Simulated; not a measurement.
# Run report: BN₂H₅, molecular dynamics (part 1 of 4)

- system: BN₂H₅
- method: RKS PBE0/def2-mTZVP

It belongs to a series of runs on one base structure; here: dynamics from the start. Figures and captions count atoms from 1; the log counts them from 0 in places.

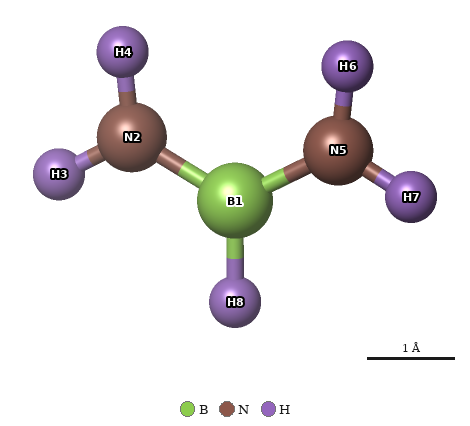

Fig. 1: The structure as given in the input (ball-and-stick view, seen at a tilt; atoms are numbered from 1 in the order of the input).

### Input
```yaml
crystal:
  periodic: [false, false, false]
  atoms:
    - { symbol: B, position_ang: [0.082633, 0.121952, 0.057069] }
    - { symbol: "N", position_ang: [0.028508, -0.14839, 1.440237] }
    - { symbol: H, position_ang: [-0.829127, -0.095505, 1.961607] }
    - { symbol: H, position_ang: [0.820408, -0.411782, 2.004804] }
    - { symbol: "N", position_ang: [1.273597, 0.053378, -0.695355] }
    - { symbol: H, position_ang: [2.175961, -0.192922, -0.320837] }
    - { symbol: H, position_ang: [1.293396, 0.248869, -1.68102] }
    - { symbol: H, position_ang: [-0.930976, 0.424401, -0.506506] }
basis:
  gaussian: { orbitals: def2-mTZVP }
hamiltonian:
  xc: pbe0
md:
  timestep: 1.0
  n_steps: 250
  ensemble: nvt_nose_hoover
  temperature: 300.0
  initial_velocities: maxwell_boltzmann
  seed: 370204
```

Launch command:
```bash
dft run input.yaml --threads 2 --pin off --max-ram 3072MiB --backend cpu --events-out ev --progress --plain --runs-dir out
```

### Output
```
Engine: dft, aarch64-unknown-linux-gnu
Functional definition: PBE0
  parameter a = 0.25
  parameter kappa = 0.804
  parameter beta = 0.06672455060314922
  exchange = (1 - a)*pbe_x(kappa = kappa, mu = beta*pi^2/3) + a*exact_x
  correlation = pbe_c(beta = beta)
711 factors; integrals over basis functions are off by at most 5.3e-4 eV
mean field evaluation 1: about -3726.5173 eV, gradient 7.3e1 eV
mean field evaluation 2: about -3718.8744 eV, gradient 9.2e1 eV
mean field evaluation 4: about -3736.5975 eV, gradient 1.8e0 eV
mean field evaluation 8: about -3736.6009 eV, gradient 4.6e-2 eV
mean field -3736.60086729 eV, -137.3175491140 hartree, gradient 3.8e-5 eV, S^2 0.000000; 0 other end points of the search recorded, 0 dependent functions left out
the calculation of the forces begins
reference -3736.60089426 eV, -137.3175501050 hartree; 12, 12 occupied and 60, 60 virtual orbitals, 711 factors
md step     0: t =     0.00 fs  T =   300.0 K  F+E_penalty+E_count = -3736.60086729 eV  E_kin = 0.232668 eV  conserved = -3736.36819929 eV  (23 SCF iters)
these checks for a lower state are left out or cut short: starts, cluster_reference, orbital_swaps, neighbouring_geometries, increment
711 factors; integrals over basis functions are off by at most 5.3e-4 eV
mean field evaluation 16: about -3736.5703 eV, gradient 1.4e-2 eV
mean field -3736.56584672 eV, -137.3162621318 hartree, gradient 4.7e-5 eV, S^2 0.000000; 0 other end points of the search recorded, 0 dependent functions left out
the calculation of the forces begins
reference -3736.56587370 eV, -137.3162631233 hartree; 12, 12 occupied and 60, 60 virtual orbitals, 711 factors
md step     1: t =     1.00 fs  T =   259.3 K  F+E_penalty+E_count = -3736.56584672 eV  E_kin = 0.201093 eV  conserved = -3736.36475433 eV  (24 SCF iters)
[... from here on the SCF iterations and repeated set-up lines of each step are left out, up to the last step ...]
md step     2: t =     2.00 fs  T =   197.9 K  F+E_penalty+E_count = -3736.51306362 eV  E_kin = 0.153470 eV  conserved = -3736.35959945 eV  (23 SCF iters)
md step     3: t =     3.00 fs  T =   194.9 K  F+E_penalty+E_count = -3736.51337526 eV  E_kin = 0.151119 eV  conserved = -3736.36227726 eV  (24 SCF iters)
md step     4: t =     4.00 fs  T =   214.0 K  F+E_penalty+E_count = -3736.53229209 eV  E_kin = 0.165946 eV  conserved = -3736.36639320 eV  (24 SCF iters)
md step     5: t =     5.00 fs  T =   187.9 K  F+E_penalty+E_count = -3736.51042282 eV  E_kin = 0.145759 eV  conserved = -3736.36474573 eV  (23 SCF iters)
md step     6: t =     6.00 fs  T =   138.3 K  F+E_penalty+E_count = -3736.46797497 eV  E_kin = 0.107298 eV  conserved = -3736.36079600 eV  (23 SCF iters)
md step     7: t =     7.00 fs  T =   130.5 K  F+E_penalty+E_count = -3736.46145574 eV  E_kin = 0.101199 eV  conserved = -3736.36041876 eV  (23 SCF iters)
md step     8: t =     8.00 fs  T =   169.5 K  F+E_penalty+E_count = -3736.49577200 eV  E_kin = 0.131469 eV  conserved = -3736.36452495 eV  (23 SCF iters)
md step     9: t =     9.00 fs  T =   187.4 K  F+E_penalty+E_count = -3736.51212132 eV  E_kin = 0.145311 eV  conserved = -3736.36711637 eV  (24 SCF iters)
md step    10: t =    10.00 fs  T =   146.7 K  F+E_penalty+E_count = -3736.47659564 eV  E_kin = 0.113785 eV  conserved = -3736.36320490 eV  (24 SCF iters)
md step    11: t =    11.00 fs  T =   111.2 K  F+E_penalty+E_count = -3736.44535255 eV  E_kin = 0.086221 eV  conserved = -3736.35960429 eV  (23 SCF iters)
md step    12: t =    12.00 fs  T =   133.1 K  F+E_penalty+E_count = -3736.46646837 eV  E_kin = 0.103224 eV  conserved = -3736.36380317 eV  (23 SCF iters)
md step    13: t =    13.00 fs  T =   150.5 K  F+E_penalty+E_count = -3736.48333521 eV  E_kin = 0.116699 eV  conserved = -3736.36730824 eV  (23 SCF iters)
md step    14: t =    14.00 fs  T =   104.8 K  F+E_penalty+E_count = -3736.44469603 eV  E_kin = 0.081254 eV  conserved = -3736.36422487 eV  (23 SCF iters)
md step    15: t =    15.00 fs  T =    43.2 K  F+E_penalty+E_count = -3736.39243713 eV  E_kin = 0.033532 eV  conserved = -3736.35975938 eV  (23 SCF iters)
md step    16: t =    16.00 fs  T =    41.1 K  F+E_penalty+E_count = -3736.39114611 eV  E_kin = 0.031860 eV  conserved = -3736.36018705 eV  (23 SCF iters)
md step    17: t =    17.00 fs  T =    91.4 K  F+E_penalty+E_count = -3736.43470064 eV  E_kin = 0.070865 eV  conserved = -3736.36481999 eV  (23 SCF iters)
md step    18: t =    18.00 fs  T =   117.8 K  F+E_penalty+E_count = -3736.45689117 eV  E_kin = 0.091341 eV  conserved = -3736.36667655 eV  (23 SCF iters)
md step    19: t =    19.00 fs  T =    93.3 K  F+E_penalty+E_count = -3736.43348235 eV  E_kin = 0.072374 eV  conserved = -3736.36238762 eV  (23 SCF iters)
md step    20: t =    20.00 fs  T =    85.6 K  F+E_penalty+E_count = -3736.42492567 eV  E_kin = 0.066406 eV  conserved = -3736.35993845 eV  (23 SCF iters)
md step    21: t =    21.00 fs  T =   130.6 K  F+E_penalty+E_count = -3736.46409285 eV  E_kin = 0.101259 eV  conserved = -3736.36443451 eV  (23 SCF iters)
md step    22: t =    22.00 fs  T =   161.3 K  F+E_penalty+E_count = -3736.49008024 eV  E_kin = 0.125074 eV  conserved = -3736.36686447 eV  (23 SCF iters)
md step    23: t =    23.00 fs  T =   135.0 K  F+E_penalty+E_count = -3736.46604875 eV  E_kin = 0.104678 eV  conserved = -3736.36350104 eV  (23 SCF iters)
md step    24: t =    24.00 fs  T =   103.0 K  F+E_penalty+E_count = -3736.43770122 eV  E_kin = 0.079888 eV  conserved = -3736.36017362 eV  (23 SCF iters)
md step    25: t =    25.00 fs  T =   121.3 K  F+E_penalty+E_count = -3736.45305663 eV  E_kin = 0.094039 eV  conserved = -3736.36160697 eV  (24 SCF iters)
md step    26: t =    26.00 fs  T =   165.9 K  F+E_penalty+E_count = -3736.49141338 eV  E_kin = 0.128628 eV  conserved = -3736.36568070 eV  (24 SCF iters)
md step    27: t =    27.00 fs  T =   169.8 K  F+E_penalty+E_count = -3736.49461381 eV  E_kin = 0.131706 eV  conserved = -3736.36617422 eV  (24 SCF iters)
md step    28: t =    28.00 fs  T =   130.3 K  F+E_penalty+E_count = -3736.45875187 eV  E_kin = 0.101070 eV  conserved = -3736.36129111 eV  (23 SCF iters)
md step    29: t =    29.00 fs  T =   126.3 K  F+E_penalty+E_count = -3736.45346880 eV  E_kin = 0.097929 eV  conserved = -3736.35945377 eV  (23 SCF iters)
md step    30: t =    30.00 fs  T =   183.9 K  F+E_penalty+E_count = -3736.50305151 eV  E_kin = 0.142651 eV  conserved = -3736.36469761 eV  (23 SCF iters)
md step    31: t =    31.00 fs  T =   222.9 K  F+E_penalty+E_count = -3736.53525219 eV  E_kin = 0.172862 eV  conserved = -3736.36720323 eV  (23 SCF iters)
md step    32: t =    32.00 fs  T =   197.8 K  F+E_penalty+E_count = -3736.51153382 eV  E_kin = 0.153379 eV  conserved = -3736.36351243 eV  (23 SCF iters)
md step    33: t =    33.00 fs  T =   164.4 K  F+E_penalty+E_count = -3736.48188948 eV  E_kin = 0.127540 eV  conserved = -3736.36018543 eV  (23 SCF iters)
md step    34: t =    34.00 fs  T =   178.9 K  F+E_penalty+E_count = -3736.49432361 eV  E_kin = 0.138714 eV  conserved = -3736.36191376 eV  (23 SCF iters)
md step    35: t =    35.00 fs  T =   213.7 K  F+E_penalty+E_count = -3736.52461727 eV  E_kin = 0.165716 eV  conserved = -3736.36575291 eV  (24 SCF iters)
md step    36: t =    36.00 fs  T =   207.2 K  F+E_penalty+E_count = -3736.51877170 eV  E_kin = 0.160720 eV  conserved = -3736.36550259 eV  (24 SCF iters)
md step    37: t =    37.00 fs  T =   167.4 K  F+E_penalty+E_count = -3736.48278951 eV  E_kin = 0.129797 eV  conserved = -3736.36098802 eV  (23 SCF iters)
md step    38: t =    38.00 fs  T =   163.7 K  F+E_penalty+E_count = -3736.47925762 eV  E_kin = 0.126947 eV  conserved = -3736.36079920 eV  (24 SCF iters)
md step    39: t =    39.00 fs  T =   197.4 K  F+E_penalty+E_count = -3736.50982163 eV  E_kin = 0.153126 eV  conserved = -3736.36573673 eV  (23 SCF iters)
md step    40: t =    40.00 fs  T =   193.9 K  F+E_penalty+E_count = -3736.50683892 eV  E_kin = 0.150391 eV  conserved = -3736.36610011 eV  (24 SCF iters)
md step    41: t =    41.00 fs  T =   143.6 K  F+E_penalty+E_count = -3736.46278962 eV  E_kin = 0.111396 eV  conserved = -3736.36158449 eV  (24 SCF iters)
md step    42: t =    42.00 fs  T =   118.2 K  F+E_penalty+E_count = -3736.44062572 eV  E_kin = 0.091639 eV  conserved = -3736.35960599 eV  (24 SCF iters)
md step    43: t =    43.00 fs  T =   152.2 K  F+E_penalty+E_count = -3736.46966551 eV  E_kin = 0.118059 eV  conserved = -3736.36268343 eV  (24 SCF iters)
md step    44: t =    44.00 fs  T =   195.1 K  F+E_penalty+E_count = -3736.50582205 eV  E_kin = 0.151288 eV  conserved = -3736.36621427 eV  (23 SCF iters)
md step    45: t =    45.00 fs  T =   188.2 K  F+E_penalty+E_count = -3736.49858964 eV  E_kin = 0.145991 eV  conserved = -3736.36495646 eV  (24 SCF iters)
md step    46: t =    46.00 fs  T =   154.7 K  F+E_penalty+E_count = -3736.46752253 eV  E_kin = 0.119964 eV  conserved = -3736.36053454 eV  (24 SCF iters)
md step    47: t =    47.00 fs  T =   163.2 K  F+E_penalty+E_count = -3736.47398565 eV  E_kin = 0.126574 eV  conserved = -3736.36097507 eV  (23 SCF iters)
md step    48: t =    48.00 fs  T =   205.5 K  F+E_penalty+E_count = -3736.51084520 eV  E_kin = 0.159361 eV  conserved = -3736.36574423 eV  (23 SCF iters)
md step    49: t =    49.00 fs  T =   208.2 K  F+E_penalty+E_count = -3736.51224573 eV  E_kin = 0.161458 eV  conserved = -3736.36584152 eV  (22 SCF iters)
md step    50: t =    50.00 fs  T =   166.1 K  F+E_penalty+E_count = -3736.47474334 eV  E_kin = 0.128840 eV  conserved = -3736.36168700 eV  (23 SCF iters)
md step    51: t =    51.00 fs  T =   144.6 K  F+E_penalty+E_count = -3736.45613137 eV  E_kin = 0.112161 eV  conserved = -3736.36037321 eV  (23 SCF iters)
md step    52: t =    52.00 fs  T =   167.5 K  F+E_penalty+E_count = -3736.47618724 eV  E_kin = 0.129938 eV  conserved = -3736.36328765 eV  (22 SCF iters)
md step    53: t =    53.00 fs  T =   187.8 K  F+E_penalty+E_count = -3736.49344873 eV  E_kin = 0.145685 eV  conserved = -3736.36554139 eV  (23 SCF iters)
md step    54: t =    54.00 fs  T =   169.4 K  F+E_penalty+E_count = -3736.47615276 eV  E_kin = 0.131391 eV  conserved = -3736.36329444 eV  (23 SCF iters)
md step    55: t =    55.00 fs  T =   149.7 K  F+E_penalty+E_count = -3736.45696781 eV  E_kin = 0.116131 eV  conserved = -3736.36005766 eV  (24 SCF iters)
md step    56: t =    56.00 fs  T =   177.5 K  F+E_penalty+E_count = -3736.48000559 eV  E_kin = 0.137669 eV  conserved = -3736.36227804 eV  (23 SCF iters)
md step    57: t =    57.00 fs  T =   216.4 K  F+E_penalty+E_count = -3736.51353758 eV  E_kin = 0.167868 eV  conserved = -3736.36649302 eV  (23 SCF iters)
md step    58: t =    58.00 fs  T =   200.2 K  F+E_penalty+E_count = -3736.49859595 eV  E_kin = 0.155289 eV  conserved = -3736.36507682 eV  (23 SCF iters)
md step    59: t =    59.00 fs  T =   147.0 K  F+E_penalty+E_count = -3736.45245316 eV  E_kin = 0.114010 eV  conserved = -3736.36101240 eV  (23 SCF iters)
md step    60: t =    60.00 fs  T =   121.5 K  F+E_penalty+E_count = -3736.43180765 eV  E_kin = 0.094204 eV  conserved = -3736.36080335 eV  (23 SCF iters)
md step    61: t =    61.00 fs  T =   130.5 K  F+E_penalty+E_count = -3736.44106553 eV  E_kin = 0.101182 eV  conserved = -3736.36368900 eV  (23 SCF iters)
md step    62: t =    62.00 fs  T =   127.3 K  F+E_penalty+E_count = -3736.43913042 eV  E_kin = 0.098762 eV  conserved = -3736.36480666 eV  (24 SCF iters)
md step    63: t =    63.00 fs  T =    94.0 K  F+E_penalty+E_count = -3736.41024273 eV  E_kin = 0.072878 eV  conserved = -3736.36235730 eV  (24 SCF iters)
md step    64: t =    64.00 fs  T =    70.6 K  F+E_penalty+E_count = -3736.38966019 eV  E_kin = 0.054727 eV  conserved = -3736.36034746 eV  (24 SCF iters)
md step    65: t =    65.00 fs  T =    90.2 K  F+E_penalty+E_count = -3736.40625393 eV  E_kin = 0.069926 eV  conserved = -3736.36216595 eV  (24 SCF iters)
md step    66: t =    66.00 fs  T =   123.4 K  F+E_penalty+E_count = -3736.43408309 eV  E_kin = 0.095715 eV  conserved = -3736.36478135 eV  (23 SCF iters)
md step    67: t =    67.00 fs  T =   128.9 K  F+E_penalty+E_count = -3736.43626825 eV  E_kin = 0.099954 eV  conserved = -3736.36342071 eV  (23 SCF iters)
md step    68: t =    68.00 fs  T =   124.6 K  F+E_penalty+E_count = -3736.42974969 eV  E_kin = 0.096605 eV  conserved = -3736.36096101 eV  (23 SCF iters)
md step    69: t =    69.00 fs  T =   146.7 K  F+E_penalty+E_count = -3736.44733003 eV  E_kin = 0.113760 eV  conserved = -3736.36215969 eV  (24 SCF iters)
md step    70: t =    70.00 fs  T =   176.9 K  F+E_penalty+E_count = -3736.47242439 eV  E_kin = 0.137188 eV  conserved = -3736.36476363 eV  (23 SCF iters)
md step    71: t =    71.00 fs  T =   173.3 K  F+E_penalty+E_count = -3736.46820154 eV  E_kin = 0.134398 eV  conserved = -3736.36435796 eV  (23 SCF iters)
md step    72: t =    72.00 fs  T =   143.6 K  F+E_penalty+E_count = -3736.44118217 eV  E_kin = 0.111397 eV  conserved = -3736.36128280 eV  (23 SCF iters)
md step    73: t =    73.00 fs  T =   138.7 K  F+E_penalty+E_count = -3736.43549791 eV  E_kin = 0.107538 eV  conserved = -3736.36030943 eV  (23 SCF iters)
md step    74: t =    74.00 fs  T =   175.1 K  F+E_penalty+E_count = -3736.46527494 eV  E_kin = 0.135797 eV  conserved = -3736.36278973 eV  (24 SCF iters)
md step    75: t =    75.00 fs  T =   210.9 K  F+E_penalty+E_count = -3736.49390332 eV  E_kin = 0.163553 eV  conserved = -3736.36486021 eV  (24 SCF iters)
md step    76: t =    76.00 fs  T =   213.8 K  F+E_penalty+E_count = -3736.49262773 eV  E_kin = 0.165851 eV  conserved = -3736.36261621 eV  (23 SCF iters)
md step    77: t =    77.00 fs  T =   216.4 K  F+E_penalty+E_count = -3736.49127751 eV  E_kin = 0.167819 eV  conserved = -3736.36065545 eV  (23 SCF iters)
md step    78: t =    78.00 fs  T =   248.2 K  F+E_penalty+E_count = -3736.51665605 eV  E_kin = 0.192507 eV  conserved = -3736.36282350 eV  (24 SCF iters)
md step    79: t =    79.00 fs  T =   277.3 K  F+E_penalty+E_count = -3736.53957435 eV  E_kin = 0.215074 eV  conserved = -3736.36485510 eV  (24 SCF iters)
md step    80: t =    80.00 fs  T =   270.5 K  F+E_penalty+E_count = -3736.53102030 eV  E_kin = 0.209769 eV  conserved = -3736.36336148 eV  (23 SCF iters)
md step    81: t =    81.00 fs  T =   250.4 K  F+E_penalty+E_count = -3736.51151952 eV  E_kin = 0.194210 eV  conserved = -3736.36109436 eV  (24 SCF iters)
md step    82: t =    82.00 fs  T =   251.7 K  F+E_penalty+E_count = -3736.51196582 eV  E_kin = 0.195246 eV  conserved = -3736.36212524 eV  (24 SCF iters)
md step    83: t =    83.00 fs  T =   258.4 K  F+E_penalty+E_count = -3736.51770434 eV  E_kin = 0.200434 eV  conserved = -3736.36432832 eV  (24 SCF iters)
md step    84: t =    84.00 fs  T =   233.3 K  F+E_penalty+E_count = -3736.49616206 eV  E_kin = 0.180924 eV  conserved = -3736.36389383 eV  (23 SCF iters)
md step    85: t =    85.00 fs  T =   186.4 K  F+E_penalty+E_count = -3736.45498107 eV  E_kin = 0.144582 eV  conserved = -3736.36042525 eV  (23 SCF iters)
md step    86: t =    86.00 fs  T =   173.0 K  F+E_penalty+E_count = -3736.44267060 eV  E_kin = 0.134151 eV  conserved = -3736.35972948 eV  (23 SCF iters)
md step    87: t =    87.00 fs  T =   204.3 K  F+E_penalty+E_count = -3736.46904197 eV  E_kin = 0.158478 eV  conserved = -3736.36302650 eV  (23 SCF iters)
md step    88: t =    88.00 fs  T =   228.1 K  F+E_penalty+E_count = -3736.48773753 eV  E_kin = 0.176938 eV  conserved = -3736.36470661 eV  (23 SCF iters)
md step    89: t =    89.00 fs  T =   214.9 K  F+E_penalty+E_count = -3736.47376139 eV  E_kin = 0.166642 eV  conserved = -3736.36251379 eV  (23 SCF iters)
md step    90: t =    90.00 fs  T =   197.2 K  F+E_penalty+E_count = -3736.45692422 eV  E_kin = 0.152960 eV  conserved = -3736.36074915 eV  (23 SCF iters)
md step    91: t =    91.00 fs  T =   202.7 K  F+E_penalty+E_count = -3736.46162260 eV  E_kin = 0.157233 eV  conserved = -3736.36253083 eV  (23 SCF iters)
md step    92: t =    92.00 fs  T =   204.8 K  F+E_penalty+E_count = -3736.46357755 eV  E_kin = 0.158850 eV  conserved = -3736.36425888 eV  (23 SCF iters)
md step    93: t =    93.00 fs  T =   173.4 K  F+E_penalty+E_count = -3736.43673407 eV  E_kin = 0.134486 eV  conserved = -3736.36307513 eV  (23 SCF iters)
md step    94: t =    94.00 fs  T =   130.3 K  F+E_penalty+E_count = -3736.39902649 eV  E_kin = 0.101047 eV  conserved = -3736.35985439 eV  (25 SCF iters)
md step    95: t =    95.00 fs  T =   124.1 K  F+E_penalty+E_count = -3736.39394461 eV  E_kin = 0.096209 eV  conserved = -3736.36049703 eV  (24 SCF iters)
md step    96: t =    96.00 fs  T =   143.7 K  F+E_penalty+E_count = -3736.41180040 eV  E_kin = 0.111434 eV  conserved = -3736.36406920 eV  (24 SCF iters)
md step    97: t =    97.00 fs  T =   133.0 K  F+E_penalty+E_count = -3736.40246638 eV  E_kin = 0.103137 eV  conserved = -3736.36401223 eV  (24 SCF iters)
md step    98: t =    98.00 fs  T =    92.3 K  F+E_penalty+E_count = -3736.36629983 eV  E_kin = 0.071598 eV  conserved = -3736.36018991 eV  (23 SCF iters)
md step    99: t =    99.00 fs  T =    82.6 K  F+E_penalty+E_count = -3736.35699938 eV  E_kin = 0.064047 eV  conserved = -3736.35907301 eV  (23 SCF iters)
md step   100: t =   100.00 fs  T =   123.0 K  F+E_penalty+E_count = -3736.39094923 eV  E_kin = 0.095420 eV  conserved = -3736.36239941 eV  (23 SCF iters)
md step   101: t =   101.00 fs  T =   160.7 K  F+E_penalty+E_count = -3736.42140916 eV  E_kin = 0.124670 eV  conserved = -3736.36465352 eV  (23 SCF iters)
md step   102: t =   102.00 fs  T =   154.8 K  F+E_penalty+E_count = -3736.41389490 eV  E_kin = 0.120019 eV  conserved = -3736.36295604 eV  (23 SCF iters)
md step   103: t =   103.00 fs  T =   134.2 K  F+E_penalty+E_count = -3736.39330795 eV  E_kin = 0.104064 eV  conserved = -3736.35939688 eV  (23 SCF iters)
md step   104: t =   104.00 fs  T =   153.0 K  F+E_penalty+E_count = -3736.40791202 eV  E_kin = 0.118660 eV  conserved = -3736.36047659 eV  (23 SCF iters)
md step   105: t =   105.00 fs  T =   194.4 K  F+E_penalty+E_count = -3736.44242777 eV  E_kin = 0.150750 eV  conserved = -3736.36420395 eV  (23 SCF iters)
md step   106: t =   106.00 fs  T =   200.3 K  F+E_penalty+E_count = -3736.44486782 eV  E_kin = 0.155308 eV  conserved = -3736.36356447 eV  (23 SCF iters)
md step   107: t =   107.00 fs  T =   180.3 K  F+E_penalty+E_count = -3736.42389758 eV  E_kin = 0.139838 eV  conserved = -3736.35949141 eV  (24 SCF iters)
md step   108: t =   108.00 fs  T =   197.5 K  F+E_penalty+E_count = -3736.43572822 eV  E_kin = 0.153142 eV  conserved = -3736.35943463 eV  (24 SCF iters)
md step   109: t =   109.00 fs  T =   252.6 K  F+E_penalty+E_count = -3736.48090586 eV  E_kin = 0.195899 eV  conserved = -3736.36354036 eV  (24 SCF iters)
md step   110: t =   110.00 fs  T =   278.7 K  F+E_penalty+E_count = -3736.50049980 eV  E_kin = 0.216114 eV  conserved = -3736.36489838 eV  (24 SCF iters)
md step   111: t =   111.00 fs  T =   249.8 K  F+E_penalty+E_count = -3736.47285152 eV  E_kin = 0.193762 eV  conserved = -3736.36155982 eV  (24 SCF iters)
md step   112: t =   112.00 fs  T =   224.5 K  F+E_penalty+E_count = -3736.44768424 eV  E_kin = 0.174085 eV  conserved = -3736.35781573 eV  (24 SCF iters)
md step   113: t =   113.00 fs  T =   259.9 K  F+E_penalty+E_count = -3736.47646930 eV  E_kin = 0.201571 eV  conserved = -3736.36088892 eV  (24 SCF iters)
md step   114: t =   114.00 fs  T =   308.4 K  F+E_penalty+E_count = -3736.51673721 eV  E_kin = 0.239190 eV  conserved = -3736.36560454 eV  (24 SCF iters)
md step   115: t =   115.00 fs  T =   294.8 K  F+E_penalty+E_count = -3736.50202531 eV  E_kin = 0.228663 eV  conserved = -3736.36359153 eV  (24 SCF iters)
md step   116: t =   116.00 fs  T =   247.8 K  F+E_penalty+E_count = -3736.45863195 eV  E_kin = 0.192156 eV  conserved = -3736.35863914 eV  (23 SCF iters)
md step   117: t =   117.00 fs  T =   243.5 K  F+E_penalty+E_count = -3736.45437459 eV  E_kin = 0.188823 eV  conserved = -3736.35945275 eV  (24 SCF iters)
md step   118: t =   118.00 fs  T =   272.2 K  F+E_penalty+E_count = -3736.47900882 eV  E_kin = 0.211079 eV  conserved = -3736.36364056 eV  (24 SCF iters)
md step   119: t =   119.00 fs  T =   265.0 K  F+E_penalty+E_count = -3736.47213119 eV  E_kin = 0.205530 eV  conserved = -3736.36417867 eV  (24 SCF iters)
md step   120: t =   120.00 fs  T =   211.7 K  F+E_penalty+E_count = -3736.42508335 eV  E_kin = 0.164197 eV  conserved = -3736.36010673 eV  (23 SCF iters)
```

The PBE0/def2-mTZVP dynamics run behind this (8 atoms in its input) needed 4.1 min of wall time on 2 threads of Arm Neoverse V1, with a peak memory of 0.12 GiB. The host was shared with other jobs. The program was a development build.
